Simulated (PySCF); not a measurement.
# One shape, several levels: doublet CHFO+

We compute a comparison of 6 runs (UHF/STO-3G, U-wB97X/def2-TZVPP, UBHLYP/def2-TZVPP, UCAM-B3LYP/def2-TZVPP, UM06-2X/def2-TZVPP, USCS-MP2/def2-TZVPP) of doublet CHFO+. The job is set up through a Python script.

Program for the calculation: PySCF 2.14.0.

1 further run of the same task is left out (set aside as unsound or not needed). Runs told in other sessions of the task aren't counted.

### 1 Starting point

CHFO+ has 4 atoms, charge +1, and is taken as a doublet. As SMILES of the parent species, `O=CF`. The shape is that of a GFN2-xTB optimisation. That shape belongs to the parent species and isn't relaxed for this state.

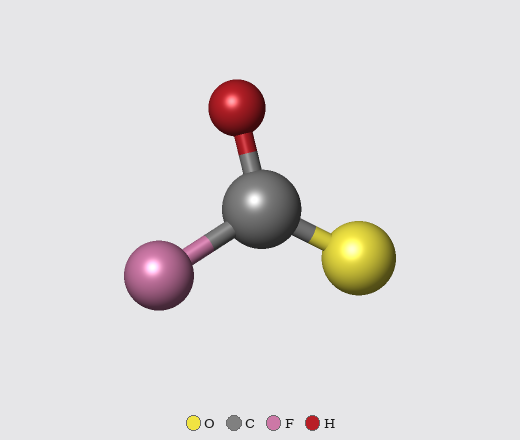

Viewed from a chosen angle; oxygen yellow, carbon grey, fluorine pink, hydrogen red.

### 2 The energy at UHF/STO-3G (run 1)

Contents of calc.py:

```python
from pyscf import gto

molecule = gto.Mole()
molecule.atom = 'O -0.889680 0.196020 0.829980; C -0.049740 0.073340 0.022930; F 0.584370 -1.090860 -0.181350; H 0.355050 0.821510 -0.671560'
molecule.verbose = 4
molecule.max_memory = 1860
molecule.basis = 'sto-3g'
molecule.charge = 1
molecule.spin = 1
molecule.build()

myscf = molecule.UHF()
myscf.conv_tol = 1e-10
myscf.kernel()
if not myscf.converged:
    myscf = myscf.newton().run(myscf.mo_coeff, myscf.mo_occ)

etot = myscf.e_tot
print('E(%s) = %.9f' % ('HF', etot))
```

Started as:

```sh
$ OMP_NUM_THREADS=1 python calc.py
```

Log:

```text
PySCF version 2.14.0

[INPUT] num. atoms = 4
[INPUT] num. electrons = 23
[INPUT] charge = 1
[INPUT] spin (= nelec alpha-beta = 2S) = 1
[INPUT] symmetry False subgroup None
[INPUT] Mole.unit = angstrom
[INPUT] Symbol           X                Y                Z      unit          X                Y                Z       unit  Magmom
[INPUT]  1 O     -0.889680000000   0.196020000000   0.829980000000 AA   -1.681251538503   0.370424114937   1.568434888867 Bohr   0.0
[INPUT]  2 C     -0.049740000000   0.073340000000   0.022930000000 AA   -0.093994977436   0.138592513976   0.043331420036 Bohr   0.0
[INPUT]  3 F      0.584370000000  -1.090860000000  -0.181350000000 AA    1.104299255412  -2.061426640243  -0.342701832690 Bohr   0.0
[INPUT]  4 H      0.355050000000   0.821510000000  -0.671560000000 AA    0.670947260527   1.552428908591  -1.269064476213 Bohr   0.0

nuclear repulsion = 67.6421796964721
number of shells = 10
number of NR pGTOs = 48
number of NR cGTOs = 16
basis = sto-3g
ecp = {}

[... 89 lines left out ...]
converged SCF energy = -209.516625367771  <S^2> = 0.79661974  2S+1 = 2.0460887
E(HF) = -209.516625368
```

Wall time 1 s (1 thread of Intel Xeon Platinum 8259CL at 2.50GHz (Skylake/Cascade Lake), shared host); peak memory 0.12 GiB.

### 3 The energy at U-wB97X/def2-TZVPP (run 2)

Contents of run.py:

```python
from pyscf import gto, dft

molecule = gto.M(
    atom=[
    ('O', (-0.889680, 0.196020, 0.829980)),
    ('C', (-0.049740, 0.073340, 0.022930)),
    ('F', (0.584370, -1.090860, -0.181350)),
    ('H', (0.355050, 0.821510, -0.671560)),
],
    max_memory=1860,
    charge=1,
    verbose=4,
    spin=1,
    basis='def2-tzvpp',
)

calc0 = dft.UKS(molecule)
calc0.xc = 'wb97x'
calc0.grids.level = 5
calc0.conv_tol = 1e-10
calc0.kernel()
if not calc0.converged:
    calc0 = calc0.newton().run(calc0.mo_coeff, calc0.mo_occ)

etot = calc0.e_tot
print('E = %.10f Eh' % etot)
```

Started as:

```sh
$ OMP_NUM_THREADS=1 python run.py
```

Log:

```text
PySCF version 2.14.0

[INPUT] num. atoms = 4
[INPUT] num. electrons = 23
[INPUT] charge = 1
[INPUT] spin (= nelec alpha-beta = 2S) = 1
[INPUT] symmetry False subgroup None
[INPUT] Mole.unit = angstrom
[INPUT] Symbol           X                Y                Z      unit          X                Y                Z       unit  Magmom
[INPUT]  1 O     -0.889680000000   0.196020000000   0.829980000000 AA   -1.681251538503   0.370424114937   1.568434888867 Bohr   0.0
[INPUT]  2 C     -0.049740000000   0.073340000000   0.022930000000 AA   -0.093994977436   0.138592513976   0.043331420036 Bohr   0.0
[INPUT]  3 F      0.584370000000  -1.090860000000  -0.181350000000 AA    1.104299255412  -2.061426640243  -0.342701832690 Bohr   0.0
[INPUT]  4 H      0.355050000000   0.821510000000  -0.671560000000 AA    0.670947260527   1.552428908591  -1.269064476213 Bohr   0.0

nuclear repulsion = 67.6421796964721
number of shells = 39
number of NR pGTOs = 154
number of NR cGTOs = 107
basis = def2-tzvpp
ecp = {}

[... 94 lines left out ...]
converged SCF energy = -213.350711717017  <S^2> = 0.75749641  2S+1 = 2.0074824
E = -213.3507117170 Eh
```

Run time: 60 s. Hardware: 1 thread of Intel Xeon Platinum 8259CL at 2.50GHz (Skylake/Cascade Lake), shared host; peak memory 0.55 GiB.

Runs 3 to 5 aren't shown in full; the table further down has their settings and results.

### 4 A single-point energy at USCS-MP2/def2-TZVPP (run 6)

Contents of calc.py:

```python
from pyscf import gto, scf, mp

molecule = gto.M(
    atom='''
O     -0.889680     0.196020     0.829980
C     -0.049740     0.073340     0.022930
F      0.584370    -1.090860    -0.181350
H      0.355050     0.821510    -0.671560
''',
    basis='def2-tzvpp',
    max_memory=1860,
    spin=1,
    verbose=4,
    charge=1,
)

hf = scf.UHF(molecule)
hf.conv_tol = 1e-10
hf.kernel()
if not hf.converged:
    hf = hf.newton().run(hf.mo_coeff, hf.mo_occ)

pt = mp.MP2(hf, frozen=3).run()
e_final = hf.e_tot + 1.2 * pt.e_corr_os + pt.e_corr_ss / 3
print('E = %.10f Eh' % e_final)
```

Started as:

```sh
$ OMP_NUM_THREADS=1 python calc.py
```

Log:

```text
PySCF version 2.14.0

[INPUT] num. atoms = 4
[INPUT] num. electrons = 23
[INPUT] charge = 1
[INPUT] spin (= nelec alpha-beta = 2S) = 1
[INPUT] symmetry False subgroup None
[INPUT] Mole.unit = angstrom
[INPUT] Symbol           X                Y                Z      unit          X                Y                Z       unit  Magmom
[INPUT]  1 O     -0.889680000000   0.196020000000   0.829980000000 AA   -1.681251538503   0.370424114937   1.568434888867 Bohr   0.0
[INPUT]  2 C     -0.049740000000   0.073340000000   0.022930000000 AA   -0.093994977436   0.138592513976   0.043331420036 Bohr   0.0
[INPUT]  3 F      0.584370000000  -1.090860000000  -0.181350000000 AA    1.104299255412  -2.061426640243  -0.342701832690 Bohr   0.0
[INPUT]  4 H      0.355050000000   0.821510000000  -0.671560000000 AA    0.670947260527   1.552428908591  -1.269064476213 Bohr   0.0

nuclear repulsion = 67.6421796964721
number of shells = 39
number of NR pGTOs = 154
number of NR cGTOs = 107
basis = def2-tzvpp
ecp = {}

[... 93 lines left out ...]
converged SCF energy = -212.433883003035  <S^2> = 0.77120516  2S+1 = 2.0210939
[... 1 line left out ...]
******** <class 'pyscf.mp.ump2.UMP2'> ********
nocc = (np.int64(9), np.int64(8)), nmo = (104, 104)
frozen orbitals 3
E(UMP2) = -212.999867806997  E_corr = -0.565984803962022
E(SCS-UMP2) = -212.988680702801  E_corr = -0.554797699766534
E_corr(same-spin) = -0.14352007498603
E_corr(oppo-spin) = -0.422464728975992
E = -212.9886807028 Eh
```

It took 9 s on 1 thread of Intel Xeon Platinum 8259CL at 2.50GHz (Skylake/Cascade Lake), shared host; peak memory 0.29 GiB.

### 5 The series

```
run                  level  integration grid  frozen core orbitals  energy (Eh)  HOMO energy (eV)  LUMO energy (eV)   ⟨S²⟩  wall time
  1             UHF/STO-3G                 –                     –  -209.516625            -23.02             -6.41  0.797        1 s
  2     U-wB97X/def2-TZVPP                 5                     –  -213.350712            -23.11            -13.03  0.757       60 s
  3      UBHLYP/def2-TZVPP                 5                     –  -213.309005            -22.65            -13.67  0.760       38 s
  4  UCAM-B3LYP/def2-TZVPP                 5                     –  -213.334702            -22.18            -14.28  0.757       71 s
  5     UM06-2X/def2-TZVPP                 5                     –  -213.314911            -22.56            -14.12  0.758       68 s
  6    USCS-MP2/def2-TZVPP                 –                     3  -212.988681            -25.51             -8.79  0.771        9 s
```

### 6 Summary of results

| quantity | value |
| --- | --- |
| run 6: total energy | -212.98868 Eh |
| run 6: HOMO energy (Hartree–Fock orbitals) (highest over α and β) | -25.51 eV |
| run 6: LUMO energy (Hartree–Fock orbitals) (lowest over α and β) | -8.79 eV |
| run 6: correlation energy (3 core orbitals frozen) | -554.8 mEh |
| run 6: ⟨S²⟩ of the reference determinant | 0.771 |

Totals of different functionals can't be ranked against each other. In run 1 the basis is minimal, so the values are rough. All runs together took 4.1 min, the longest 71 s.
